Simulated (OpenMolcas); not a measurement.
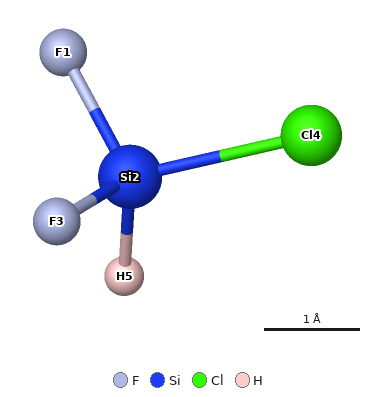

**Figure 1.** The structure as given in the input (ball-and-stick view, seen at a tilt; atoms are numbered from 1 in the order of the input).

## SiHClF₂: excited-state calculation (part 1 of 2)

System: SiHClF₂.
Method: CASPT2/ANO-R2, sfX2C (OpenMolcas 26.06).

The geometry comes from this level: PBE0-D4/def2-TZVP.

### Input file
```
>>> EXPORT MOLCAS_PRINT=2

&gateway
  coord
  coord.xyz
  basis
  ANO-R2
  group
  NoSym
  ricd

&seward

&rasscf
  fileorb
  $CurrDir/step2.RasOrb
  spin
  1
  nactel
  4 0 0
  inactive
  23
  ras2
  4
  ciroot
  2 2 1
  orblisting
  Nothing
  orbappear
  Compact

&caspt2
  rmultistate
  all
  ipea
  0.5
  frozen
  0
```

### File coord.xyz
```
5

F     -0.339600    -0.621400     1.420100
Si     0.095900    -0.000200     0.037800
F     -0.033500     1.566800     0.156500
Cl    -1.157500    -0.656000    -1.401500
H      1.484600    -0.363000    -0.254200
```

Command:
```bash
export MOLCAS_MEM=1860
pymolcas step3.input > step3.log
```

### Log
```
--- Start Module: gateway ---

                                              &GATEWAY

                       available to each process: 1.9 GB of memory, 1 thread

++    Symmetry information:
      ---------------------

                    Character Table for C1

                             E
                    a        1  x, y, xy, Rz, z, xz, Ry, yz, Rx, I
--

++    Basis set information:
      ----------------------

      Basis set label: F.ANO-R...4S4P2D1F.

      Electronic valence basis set:
      ------------------
      Associated Effective Charge   9.000000 au
      Associated Actual Charge      9.000000 au
      Nuclear Model: Finite nucleus - Gaussian distribution
        Gaussian exponent, Xi/bohr**(-2):  5.35469E+08

      Shell  nPrim  nBasis  Cartesian Spherical Contaminant
         s      13       4        X
         p       8       4        X
         d       4       2                 X
         f       3       1                 X

      Basis set label: SI.ANO-R...5S4P3D1F.

      Electronic valence basis set:
      ------------------
      Associated Effective Charge  14.000000 au
      Associated Actual Charge     14.000000 au
      Nuclear Model: Finite nucleus - Gaussian distribution
        Gaussian exponent, Xi/bohr**(-2):  4.34677E+08

      Shell  nPrim  nBasis  Cartesian Spherical Contaminant
         s      16       5        X
         p      11       4        X
         d       7       3                 X
         f       5       1                 X

      Basis set label: F.ANO-R...4S4P2D1F.

      Electronic valence basis set:
      ------------------
      Associated Effective Charge   9.000000 au
      Associated Actual Charge      9.000000 au
      Nuclear Model: Finite nucleus - Gaussian distribution
        Gaussian exponent, Xi/bohr**(-2):  5.35469E+08

      Shell  nPrim  nBasis  Cartesian Spherical Contaminant
         s      13       4        X
         p       8       4        X
         d       4       2                 X
         f       3       1                 X

      Basis set label: CL.ANO-R...5S4P3D1F.

      Electronic valence basis set:
      ------------------
      Associated Effective Charge  17.000000 au
      Associated Actual Charge     17.000000 au
      Nuclear Model: Finite nucleus - Gaussian distribution
        Gaussian exponent, Xi/bohr**(-2):  3.84638E+08

      Shell  nPrim  nBasis  Cartesian Spherical Contaminant
         s      17       5        X
         p      11       4        X
         d       7       3                 X
         f       5       1                 X

      Basis set label: H.ANO-R...3S2P1D.

      Electronic valence basis set:
      ------------------
      Associated Effective Charge   1.000000 au
      Associated Actual Charge      1.000000 au
      Nuclear Model: Finite nucleus - Gaussian distribution
        Gaussian exponent, Xi/bohr**(-2):  2.12482E+09

      Shell  nPrim  nBasis  Cartesian Spherical Contaminant
         s       7       3        X
         p       4       2        X
         d       2       1                 X
--

++    Molecular structure info:
      -------------------------

                    ************************************************
                    **** Cartesian Coordinates / bohr, angstrom ****
                    ************************************************

     Center  Label                x              y              z                     x              y              z
        1      F1              -0.641751      -1.174276       2.683600             -0.339600      -0.621400       1.420100
        2      SI2              0.181225      -0.000378       0.071432              0.095900      -0.000200       0.037800
        3      F3              -0.063306       2.960823       0.295742             -0.033500       1.566800       0.156500
        4      CL4             -2.187358      -1.239660      -2.648451             -1.157500      -0.656000      -1.401500
        5      H5               2.805487      -0.685971      -0.480368              1.484600      -0.363000      -0.254200

                    ***************************************
                    *    InterNuclear Distances / bohr    *
                    ***************************************

               1 F1            2 SI2           3 F3            4 CL4           5 H5
    1 F1       0.000000
    2 SI2      2.979723        0.000000
    3 F3       4.809938        2.979735        0.000000
    4 CL4      5.551932        3.813629        5.551930        0.000000
    5 H5       4.704529        2.767901        4.704405        5.471349        0.000000

                    *******************************************
                    *    InterNuclear Distances / angstrom    *
                    *******************************************

               1 F1            2 SI2           3 F3            4 CL4           5 H5
    1 F1       0.000000
    2 SI2      1.576802        0.000000
    3 F3       2.545310        1.576808        0.000000
    4 CL4      2.937956        2.018086        2.937955        0.000000
    5 H5       2.489529        1.464710        2.489464        2.895313        0.000000

                    **************************************
                    *    Valence Bond Angles / degree    *
                    **************************************
                          Atom centers                 Phi
                      1 F1       2 SI2      3 F3       107.63
                      1 F1       2 SI2      5 H5       109.82
                      3 F3       2 SI2      5 H5       109.81
--

            Nuclear Potential Energy            230.92651608 au

--- Stop Module: gateway /rc=_RC_ALL_IS_WELL_ ---
--- Module gateway spent 2 seconds ---

--- Start Module: seward ---

                                              &SEWARD

                       available to each process: 1.9 GB of memory, 1 thread

               SEWARD will generate:
                  Multipole Moment integrals up to order  2
                  Kinetic Energy integrals
                  Nuclear Attraction integrals (finite nuclei - Gaussian type)
                  One-Electron Hamiltonian integrals
                  Velocity integrals
                  Relativistic X2C integrals
                  Orbital angular momentum around ( -0.8042  -0.0992  -0.3384 )
                  Velocity quadrupole around ( -0.8042  -0.0992  -0.3384 )
                  Atomic mean-field integrals
                  RI decomposed two-electron repulsion integrals stored Cholesky style
                   - acCD auxiliary basis
                   - CD Threshold:   1.00E-04

                   Integrals are discarded if absolute value <: 1.00E-14
                   Integral cutoff threshold is set to       <: 1.00E-16

            Nuclear Potential Energy            230.92651608 au

      Basis set specifications :
      Symmetry species         a
      Basis functions          158

--- Stop Module: seward /rc=_RC_ALL_IS_WELL_ ---
--- Module seward spent 8 seconds ---

--- Start Module: rasscf ---

                                              &RASSCF

                       available to each process: 1.9 GB of memory, 1 thread

      Header of the ONEINT file:
      --------------------------

      OrdInt status: non-squared

      Cartesian coordinates in angstrom:
      -----------------------------------------------------
      No.  Label        X            Y            Z
      -----------------------------------------------------
       1   F1        -0.33960000  -0.62140000   1.42010000
       2   SI2        0.09590000  -0.00020000   0.03780000
       3   F3        -0.03350000   1.56680000   0.15650000
       4   CL4       -1.15750000  -0.65600000  -1.40150000
       5   H5         1.48460000  -0.36300000  -0.25420000
      -----------------------------------------------------
      Nuclear repulsion energy =  230.92651608

++    Wave function specifications:
      -----------------------------

      Number of closed shell electrons          46
      Number of electrons in active shells       4
      Max number of holes in RAS1 space          0
      Max nr of electrons in RAS3 space          0
      Number of inactive orbitals               23
      Number of active orbitals                  4
      Number of secondary orbitals             131
      Spin quantum number                      0.0
      State symmetry                             1
--

++    Orbital specifications:
      -----------------------

      Symmetry species                           1
                                                 a
      Frozen orbitals                            0
      Inactive orbitals                         23
      Active orbitals                            4
      RAS1 orbitals                              0
      RAS2 orbitals                              4
      RAS3 orbitals                              0
      Secondary orbitals                       131
      Deleted orbitals                           0
      Number of basis functions                158
--

++    CI expansion specifications:
      ----------------------------

      Number of CSFs                            20
      Number of spin combinations               21
      Number of determinants                    36
      Number of root(s) required                 2
      Root chosen for geometry opt.              2
      CI roots used                              1     2
      weights                                0.500 0.500
      highest root included in the CI            2
      max. size of the explicit Hamiltonian     20
--

++    Optimization specifications:
      ----------------------------

      RASSCF algorithm: LK RI/DF
      Maximum number of macro iterations       200
      Maximum number of SX iterations          100
      Threshold for RASSCF energy            1.000E-08
      Threshold for max MO rotation          1.000E-01
      Threshold for max BLB element          1.000E-04
      Level shift parameter                  5.000E-01
      Make Quasi-Newton update
--

      The MO-coefficients are taken from the file:
      step2.RasOrb
      Title: RASSCF average (pseudo-natural) orbitals

      Total molecular charge    0.00

      ************************************************************************************************************************
      *                                            Wave function control section                                             *
      ************************************************************************************************************************

                                         RASSCF iterations: Energy and convergence statistics
                                         ----------------------------------------------------

          iter iter root      energy       change     param      element    value   shift minimum  type update hh:mm:ss
 Nr of preliminary CI iterations:   1
        1   1    5    0  -950.24308292    0.00E+00  -4.15E-05   23  40 1  1.02E-05   0.20   0.00    SX    NO    0:00:02
        2   1    4    0  -950.24308292   -1.33E-09  -3.36E-05   27  31 1  3.38E-06   0.20   0.00    SX    NO    0:00:01
        3   1    4    0  -950.24308292   -4.78E-10   2.83E-05   27  31 1  2.69E-06   0.20   0.00    SX    NO    0:00:01
        4   1    4    0  -950.24308293   -2.89E-10   2.46E-05   27  31 1  2.17E-06   0.20   0.00    SX    NO    0:00:01
      Convergence after  4 iterations
        5   1    4    0  -950.24308293   -2.02E-10   2.46E-05   27  31 1  1.74E-06   0.20   0.00    SX    NO    0:00:01

      ************************************************************************************************************************
                                                      Wave function printout:
                       occupation of active orbitals, and spin coupling of open shells (u,d: Spin up or down)
      ************************************************************************************************************************

      Note: transformation to natural orbitals
      has been made, which may change the order of the CSFs.

      printout of CI-coefficients larger than  0.05 for root  1
      energy=    -950.424842
      conf/sym  1111     Coeff  Weight
             1  2200   0.99476 0.98954
             6  2020  -0.05623 0.00316

      printout of CI-coefficients larger than  0.05 for root  2
      energy=    -950.061324
      conf/sym  1111     Coeff  Weight
             5  u20d  -0.99461 0.98926
            10  udud   0.05989 0.00359
            16  u02d   0.05450 0.00297

      Natural orbitals and occupation numbers for root  1
      sym 1:   1.999177   1.986440   0.014204   0.000180

      Natural orbitals and occupation numbers for root  2
      sym 1:   0.999988   1.989809   0.009606   1.000597

      ************************************************************************************************************************
      *                                                    Final results                                                     *
      ************************************************************************************************************************

++    Final optimization conditions:
      ------------------------------

      Average CI energy                            -950.24308293
      RASSCF energy for state  2                   -950.06132363
      Super-CI energy                                -0.00000000
      RASSCF energy change                           -0.00000000
      Max change in MO coefficients               1.808E-05
      Max non-diagonal density matrix element     2.462E-05
      Maximum BLB matrix element                  1.745E-06
      (orbital pair  27,  31 in symmetry   1)
      Norm of electronic gradient            1.194E-01
--

      Final state energy(ies):
      ------------------------

::    RASSCF root number  1 Total energy:   -950.42484222
::    RASSCF root number  2 Total energy:   -950.06132363
      Von Neumann Entropy (Root   1) =  0.06224

      Mulliken population analysis for root number:  1
      -----------------------------------------------

++    Molecular charges:
      ------------------

      Mulliken charges per centre
      ---------------------------

                F1      SI2     F3      CL4     H5
      Total    9.3839 12.8931  9.3839 17.2466  1.0925

      N-E     -0.3839  1.1069 -0.3839 -0.2466 -0.0925

      Total electronic charge=   50.000000

      Total            charge=   -0.000000
--

      Expectation values of various properties for root number:  1
      -----------------------------------------------------------

++    Molecular properties:
      ---------------------

      Charge (e):
                      =   -0.0000
      Dipole Moment (debye):
      Origin of the operator (angstrom)=   -0.4256   -0.0525   -0.1791
                   X=  1.2028E+00               Y= -5.3639E-01               Z= -6.3697E-01           Total=  1.4630E+00
      Quadrupole Moment (debye*angstrom):
      Origin of the operator (angstrom)=   -0.4256   -0.0525   -0.1791
                  XX= -3.2842E+01              XY= -4.7952E-01              XZ=  2.9495E-01              YY= -3.7117E+01
                  YZ=  5.2003E-01              ZZ= -3.6512E+01
      In traceless form (debye*angstrom)
                  XX=  3.9727E+00              XY= -7.1928E-01              XZ=  4.4243E-01              YY= -2.4401E+00
                  YZ=  7.8004E-01              ZZ= -1.5326E+00
--

      LoProp population analysis for root number:  1
      -----------------------------------------------

++    LoProp analysis:
      ----------------

++    Static properties:
      ------------------

      LoProp Charges per center

                   F1       SI2      F3       CL4      H5
      Nuclear      9.0000  14.0000   9.0000  17.0000   1.0000
      Electronic  -9.4780 -12.6912  -9.4780 -17.2782  -1.0746

      Total       -0.4780   1.3088  -0.4780  -0.2782  -0.0746
--

      Natural Bond Order analysis for root number:  1
```

Timing: the OpenMolcas run behind this (5 atoms in its input) took 51 s (wall time) on one thread of AMD EPYC 7R43 (Zen 3). The host was shared, so the time is rough.
